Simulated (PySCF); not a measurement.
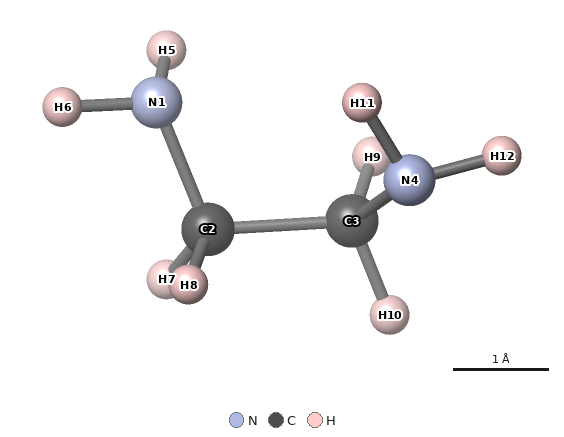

*The input geometry (ball-and-stick view, seen at a tilt; atoms are numbered from 1 in the order of the input).*

Bond lengths as drawn: C–C 1.53 Å, C–H 1.09 to 1.10 Å, C–N 1.45 to 1.46 Å and H–N 1.01 to 1.02 Å.

## Geometry relaxation, with input and output: C2H8N2

- system: C2H8N2 (Ethylenediamine), SMILES NCCN
- method: PBE0-D3(BJ)/def2-SVP geometry optimisation from a GFN2-xTB Hessian, gas phase (PySCF 2.14.0)

### Input
```
{"job": {"kind": "geom", "xc": "PBE0", "basis": "def2-SVP", "d3": "d3bj", "grid": 1, "maxiter": 40}, "charge": 0, "multiplicity": 1}
N      1.310794     0.787988     0.039588
C      0.674705    -0.447075    -0.396822
C     -0.701196    -0.569069     0.254875
N     -1.573838     0.464304    -0.273910
H      1.521125     0.740808     1.032010
H      2.183777     0.931689    -0.455013
H      1.265730    -1.349062    -0.165125
H      0.541075    -0.387892    -1.478832
H     -0.575933    -0.517740     1.351432
H     -1.137122    -1.542870     0.010950
H     -1.086416     1.353443    -0.223645
H     -2.421502     0.534790     0.278466
```

The first line tells a small driver script what to run in PySCF; the rest is the geometry in Å.

Machine: 1 CPU thread, shared host.

Launched with:
```bash
OMP_NUM_THREADS=1 python <driver script> task.json out
```

### What the program printed
```
step      E/eV     max force
  0     -5174.49565   0.8425
  1     -5174.51952   0.2493
  2     -5174.52342   0.1710
  3     -5174.52529   0.1456
  4     -5174.52570   0.1243
  5     -5174.52617   0.0201
```

### Trajectory as extended XYZ (Å, eV, eV/Å), 6 frames, from step=0 to step=5
```
12
Properties=species:S:1:pos:R:3:forces:R:3 step=0 energy=-5174.49565
N     1.3108    0.7880    0.0396   -0.3220  -0.0270  -0.1870
C     0.6747   -0.4471   -0.3968   -0.1410   0.2400   0.7070
C    -0.7012   -0.5691    0.2549    0.0190   0.5680  -0.6220
N    -1.5738    0.4643   -0.2739    0.0670  -0.2790  -0.0870
H     1.5211    0.7408    1.0320    0.1300  -0.0100   0.0970
H     2.1838    0.9317   -0.4550    0.1410   0.0790   0.0040
H     1.2657   -1.3491   -0.1651    0.0750  -0.2370  -0.0400
H     0.5411   -0.3879   -1.4788   -0.0740  -0.1100  -0.3340
H    -0.5759   -0.5177    1.3514    0.1110  -0.1540   0.2650
H    -1.1371   -1.5429    0.0110   -0.0100  -0.3420   0.0460
H    -1.0864    1.3534   -0.2236    0.0820   0.1730   0.1040
H    -2.4215    0.5348    0.2785   -0.0780   0.0980   0.0450
12
Properties=species:S:1:pos:R:3:forces:R:3 step=1 energy=-5174.51952
N     1.2530    0.8120    0.0118    0.2160  -0.0660   0.0700
C     0.6785   -0.4720   -0.3612   -0.0560   0.0320  -0.1440
C    -0.7207   -0.5877    0.2250   -0.0250   0.0560   0.1370
N    -1.5317    0.5109   -0.2565    0.1010   0.0860   0.0550
H     1.5391    0.7963    0.9931   -0.0220   0.0160  -0.1450
H     2.0909    1.0209   -0.5320   -0.1450  -0.0600   0.0790
H     1.2819   -1.3561   -0.0573   -0.0530   0.0820  -0.0290
H     0.5845   -0.5046   -1.4641    0.0520   0.0380   0.1650
H    -0.6188   -0.6386    1.3406   -0.0390   0.0080  -0.1690
H    -1.1645   -1.5523   -0.0849    0.0400   0.0530   0.0250
H    -0.9969    1.3751   -0.1166   -0.0920  -0.2280  -0.0410
H    -2.3942    0.5954    0.2760    0.0230  -0.0180  -0.0060
12
Properties=species:S:1:pos:R:3:forces:R:3 step=2 energy=-5174.52342
N     1.2919    0.7976    0.0444    0.1110   0.0740   0.1000
C     0.6716   -0.4481   -0.3648   -0.0110  -0.0760  -0.0540
C    -0.7174   -0.5668    0.2376    0.0360  -0.1560   0.0600
N    -1.5627    0.4807   -0.2783   -0.0750   0.0520  -0.0360
H     1.5989    0.7384    1.0173   -0.0410   0.0190  -0.1330
H     2.1231    0.9947   -0.5102   -0.0730  -0.0120   0.0440
H     1.2568   -1.3574   -0.1149    0.0070  -0.0020   0.0220
H     0.5603   -0.4322   -1.4616    0.0000   0.0000   0.0000
H    -0.6061   -0.5719    1.3476   -0.0040   0.0080   0.0030
H    -1.1335   -1.5567   -0.0240   -0.0010   0.0360  -0.0170
H    -1.0574    1.3596   -0.1756    0.0220   0.0640   0.0160
H    -2.4242    0.5615    0.2564    0.0280  -0.0050  -0.0060
12
Properties=species:S:1:pos:R:3:forces:R:3 step=3 energy=-5174.52529
N     1.2786    0.8045    0.0258   -0.1360  -0.0290  -0.0430
C     0.6732   -0.4568   -0.3672    0.0100   0.0210   0.0200
C    -0.7174   -0.5773    0.2326   -0.0040   0.0270  -0.0100
N    -1.5526    0.4915   -0.2662   -0.0040  -0.0250  -0.0150
H     1.5523    0.7774    1.0041    0.0370  -0.0110   0.1080
H     2.1220    0.9874   -0.5069    0.0830   0.0330  -0.0670
H     1.2665   -1.3542   -0.0951    0.0040  -0.0120   0.0040
H     0.5702   -0.4574   -1.4643   -0.0020  -0.0090  -0.0160
H    -0.6095   -0.6007    1.3421    0.0020  -0.0070   0.0100
H    -1.1439   -1.5551   -0.0509   -0.0010  -0.0130  -0.0030
H    -1.0324    1.3619   -0.1592    0.0200   0.0260   0.0080
H    -2.4058    0.5781    0.2792   -0.0090   0.0000   0.0040
12
Properties=species:S:1:pos:R:3:forces:R:3 step=4 energy=-5174.52570
N     1.2688    0.8055    0.0312    0.1160  -0.0030  -0.0110
C     0.6742   -0.4622   -0.3596   -0.0150   0.0240   0.0240
C    -0.7214   -0.5821    0.2312   -0.0150   0.0630  -0.0350
N    -1.5454    0.4972   -0.2676    0.0350  -0.0180   0.0120
H     1.5782    0.7689    1.0025   -0.0080   0.0100  -0.0640
H     2.0919    1.0173   -0.5313   -0.0950  -0.0310   0.0740
H     1.2697   -1.3551   -0.0765   -0.0010   0.0060  -0.0100
H     0.5779   -0.4707   -1.4575    0.0040   0.0000  -0.0010
H    -0.6219   -0.6134    1.3415   -0.0010  -0.0060   0.0000
H    -1.1516   -1.5549   -0.0642    0.0010  -0.0120   0.0050
H    -1.0173    1.3633   -0.1480   -0.0130  -0.0380   0.0030
H    -2.4020    0.5855    0.2724   -0.0070   0.0040   0.0020
12
Properties=species:S:1:pos:R:3:forces:R:3 step=5 energy=-5174.52617
N     1.2755    0.8044    0.0307    0.0090   0.0010   0.0180
C     0.6735   -0.4584   -0.3610    0.0000  -0.0060  -0.0070
C    -0.7205   -0.5780    0.2318    0.0050  -0.0100   0.0050
N    -1.5492    0.4946   -0.2688    0.0050   0.0170   0.0030
H     1.5781    0.7689    1.0030   -0.0030  -0.0010  -0.0160
H     2.1031    1.0056   -0.5246   -0.0080   0.0010   0.0010
H     1.2664   -1.3549   -0.0839    0.0000   0.0020   0.0000
H     0.5748   -0.4638   -1.4591    0.0010   0.0020   0.0060
H    -0.6185   -0.6061    1.3423   -0.0020   0.0010  -0.0050
H    -1.1469   -1.5548   -0.0574    0.0000   0.0040  -0.0010
H    -1.0270    1.3635   -0.1479   -0.0100  -0.0140  -0.0030
H    -2.4081    0.5783    0.2688    0.0030   0.0010  -0.0010
```

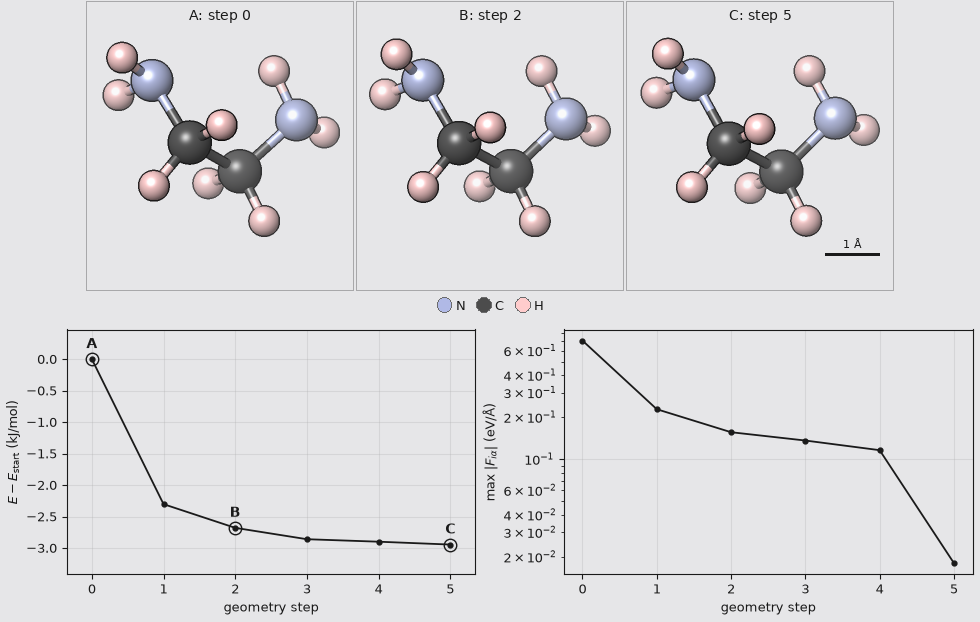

*Frames of the relaxation (ball-and-stick view, seen at a tilt) above the curves, on which the letters mark them (steps are counted from 0).*

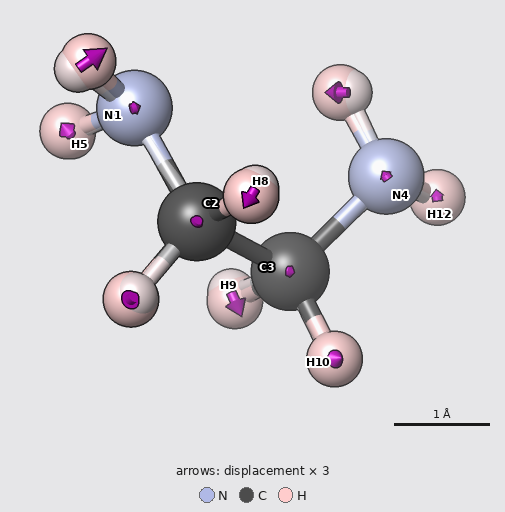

*Start (faint) and end (solid) with the displacements as pink arrows, magnified 3 times (ball-and-stick view, seen at a tilt). The two geometries are laid on each other by the best rigid fit.*

The largest move after the best rigid fit is that of H6, 0.13 Å. Largest moves by element: H 0.13 Å, N 0.04 Å, C 0.04 Å. Distances before and after: C2–H8 1.092 → 1.103 Å, C3–H9 1.105 → 1.116 Å, C2–C3 1.527 → 1.520 Å, C3–N4 1.452 → 1.445 Å. Among the angles that change: H9–C3–H10 107.9° → 105.9°. After 5 geometry steps the energy has fallen by 2.94 kJ/mol. The largest force component goes from 0.71 to 0.018 eV/Å. (Atoms are counted from 1 in the order of the input.)

### Key numbers

- outcome: converged
- total energy: −190.160331 hartree
- wall time: 13 s
- peak memory: 0.39 GiB

Hardware used: one thread of Arm Neoverse V2. The machine was shared with other jobs.
